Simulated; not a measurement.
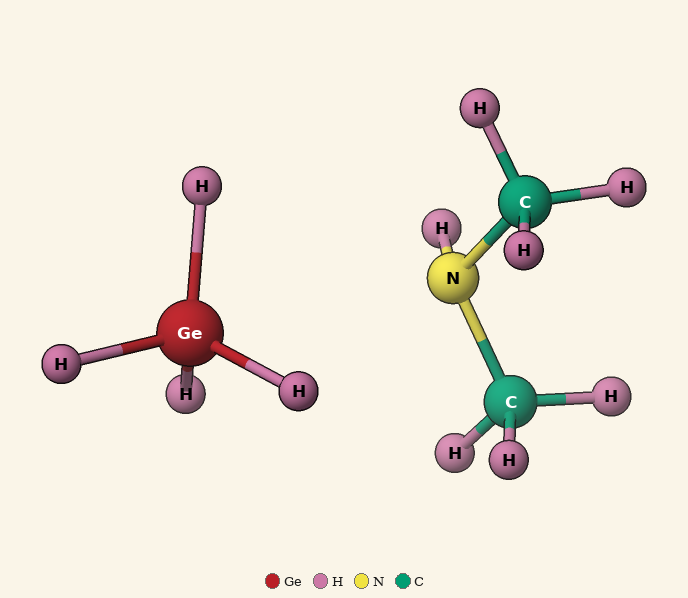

Starting geometry of the run.

Input:

```yaml
crystal:
  periodic: [false, false, false]
  atoms:
    - {symbol: Ge, position_ang: [-0.456715, 2.064020, -1.029773]}
    - {symbol: H, position_ang: [-1.872587, 1.537889, -0.767479]}
    - {symbol: H, position_ang: [0.221564, 1.298286, -2.171576]}
    - {symbol: H, position_ang: [-0.577601, 3.542299, -1.466825]}
    - {symbol: H, position_ang: [0.393593, 2.029077, 0.246641]}
    - {symbol: H, position_ang: [-0.634683, -1.475146, -0.652358]}
    - {symbol: N, position_ang: [-0.135369, -0.838117, -0.046013]}
    - {symbol: C, position_ang: [1.280162, -1.124921, -0.078091]}
    - {symbol: C, position_ang: [-0.692317, -0.877144, 1.286323]}
    - {symbol: H, position_ang: [1.635138, -1.129456, -1.110475]}
    - {symbol: H, position_ang: [1.550901, -2.086193, 0.388265]}
    - {symbol: H, position_ang: [1.820854, -0.336365, 0.453852]}
    - {symbol: H, position_ang: [-1.768604, -0.698959, 1.244651]}
    - {symbol: H, position_ang: [-0.248117, -0.077804, 1.886996]}
    - {symbol: H, position_ang: [-0.516121, -1.827666, 1.815758]}
basis:
  gaussian: {orbitals: def2-SVP}
hamiltonian: {xc: {name: BHLYP}, dispersion: d4}
neb:
  images: 4
  climbing: immediate
  max_iterations: 40
  initial_path: idpp
  final_atoms:
    - {symbol: Ge, position_ang: [0.318569, 1.816876, -0.255998]}
    - {symbol: H, position_ang: [-2.041766, -1.654730, -1.824316]}
    - {symbol: H, position_ang: [0.856904, 1.964329, -1.686973]}
    - {symbol: H, position_ang: [-1.033924, 2.522626, -0.077346]}
    - {symbol: H, position_ang: [1.343317, 2.418351, 0.739133]}
    - {symbol: H, position_ang: [-1.605561, -1.144853, -1.488856]}
    - {symbol: N, position_ang: [0.027813, 0.020341, 0.025573]}
    - {symbol: C, position_ang: [1.123398, -0.870247, -0.276474]}
    - {symbol: C, position_ang: [-0.660041, -0.343665, 1.241730]}
    - {symbol: H, position_ang: [1.598530, -0.587643, -1.219039]}
    - {symbol: H, position_ang: [0.749780, -1.895318, -0.390545]}
    - {symbol: H, position_ang: [1.901172, -0.889613, 0.505214]}
    - {symbol: H, position_ang: [-1.502977, 0.328116, 1.421214]}
    - {symbol: H, position_ang: [-0.012583, -0.324558, 2.134354]}
    - {symbol: H, position_ang: [-1.062531, -1.360212, 1.152232]}
```

It was started with:

```sh
dft run in.yaml --threads 8 --pin off --events-out ev --progress --plain --max-ram 19148MiB
```

Result (its end):

```
mean field -60247.52165029 eV, -2214.0555834113 hartree, gradient 2.9e-6 eV, S^2 0.000000; 0 other end points of the search recorded, 0 dependent functions left out
the calculation of the forces begins
reference -60247.52183842 eV, -2214.0555903249 hartree; 31, 31 occupied and 98, 98 virtual orbitals, 1448 factors
these checks for a lower state are left out or cut short: stability, starts, cluster_reference, orbital_swaps, neighbouring_geometries, increment
1445 factors; integrals over basis functions are off by at most 4.0e-4 eV
mean field -60247.57993743 eV, -2214.0577254242 hartree, gradient 3.0e-6 eV, S^2 0.000000; 0 other end points of the search recorded, 0 dependent functions left out
the calculation of the forces begins
reference -60247.58012706 eV, -2214.0577323931 hartree; 31, 31 occupied and 98, 98 virtual orbitals, 1445 factors
these checks for a lower state are left out or cut short: stability, starts, cluster_reference, orbital_swaps, neighbouring_geometries, increment
1445 factors; integrals over basis functions are off by at most 4.3e-4 eV
mean field -60247.59448378 eV, -2214.0582599928 hartree, gradient 2.7e-6 eV, S^2 0.000000; 0 other end points of the search recorded, 0 dependent functions left out
the calculation of the forces begins
reference -60247.59467548 eV, -2214.0582670374 hartree; 31, 31 occupied and 98, 98 virtual orbitals, 1445 factors
these checks for a lower state are left out or cut short: stability, starts, cluster_reference, orbital_swaps, neighbouring_geometries, increment
1444 factors; integrals over basis functions are off by at most 4.4e-4 eV
mean field -60247.59432575 eV, -2214.0582541853 hartree, gradient 1.4e-6 eV, S^2 0.000000; 0 other end points of the search recorded, 0 dependent functions left out
the calculation of the forces begins
reference -60247.59451910 eV, -2214.0582612905 hartree; 31, 31 occupied and 98, 98 virtual orbitals, 1444 factors
these checks for a lower state are left out or cut short: stability, starts, cluster_reference, orbital_swaps, neighbouring_geometries, increment
1451 factors; integrals over basis functions are off by at most 8.4e-4 eV
mean field -60245.78230668 eV, -2213.9916637126 hartree, gradient 1.7e-6 eV, S^2 0.000000; 0 other end points of the search recorded, 0 dependent functions left out
the calculation of the forces begins
reference -60245.78249858 eV, -2213.9916707649 hartree; 31, 31 occupied and 98, 98 virtual orbitals, 1451 factors
NEB iter  17: max|band force component| = 3.100e-2 eV/Å  barrier→ = 2.2861 eV  barrier← = 1.8137 eV  CI = image 2  CI's point: of a kind that is not told: the force calls were inconclusive, a negative curvature could not be distinguished from the path's own, the only one lies far off the path, or fixed occupations may fill a level only in part  Δτ_max = 0.0000 Å  (957 SCF iters)
Total energy: -60246.11226555 eV, -2214.0037894775 hartree
Atom 0 at    -0.076577     1.424914    -0.875130 Å, force     0.003798     0.009210     0.011453 eV/Å
Atom 1 at    -1.460908    -0.034867    -1.711503 Å, force     0.033073     0.005583     0.019299 eV/Å
Atom 2 at     0.546786     1.408155    -2.262484 Å, force     0.000229    -0.009077    -0.002331 eV/Å
Atom 3 at    -1.323305     2.265604    -0.646307 Å, force    -0.009116     0.000986    -0.004034 eV/Å
Atom 4 at     1.014597     2.030958     0.068703 Å, force    -0.000679     0.000333     0.000237 eV/Å
Atom 5 at    -0.865310    -0.541077    -0.802754 Å, force    -0.006273    -0.027537    -0.008965 eV/Å
Atom 6 at    -0.091130    -0.337012     0.040924 Å, force    -0.014224     0.012350     0.008188 eV/Å
Atom 7 at     1.148613    -1.090214    -0.046618 Å, force    -0.021906     0.017095    -0.010690 eV/Å
Atom 8 at    -0.699583    -0.315023     1.361026 Å, force     0.013786    -0.000872    -0.021882 eV/Å
Atom 9 at     1.440800    -1.184745    -1.095229 Å, force    -0.002877    -0.000674    -0.002642 eV/Å
Atom 10 at     1.012145    -2.093935     0.365343 Å, force     0.000738    -0.005061     0.000613 eV/Å
Atom 11 at     1.956670    -0.595509     0.500619 Å, force     0.003950    -0.002816     0.001018 eV/Å
Atom 12 at    -1.707761     0.099348     1.280778 Å, force     0.000515     0.002208     0.003397 eV/Å
Atom 13 at    -0.120038     0.293406     2.062011 Å, force     0.001995     0.000461     0.001753 eV/Å
Atom 14 at    -0.774902    -1.330204     1.760519 Å, force    -0.003008    -0.002190     0.004587 eV/Å
Dipole moment:     0.419041    -0.223411     0.612019 e Å
```

The run converged.

Run time: a run of the calculation behind this (15 atoms in its input) took 2.4 min (wall time) on 8 threads of Arm Neoverse V2. The host was shared, and the program was a development build.
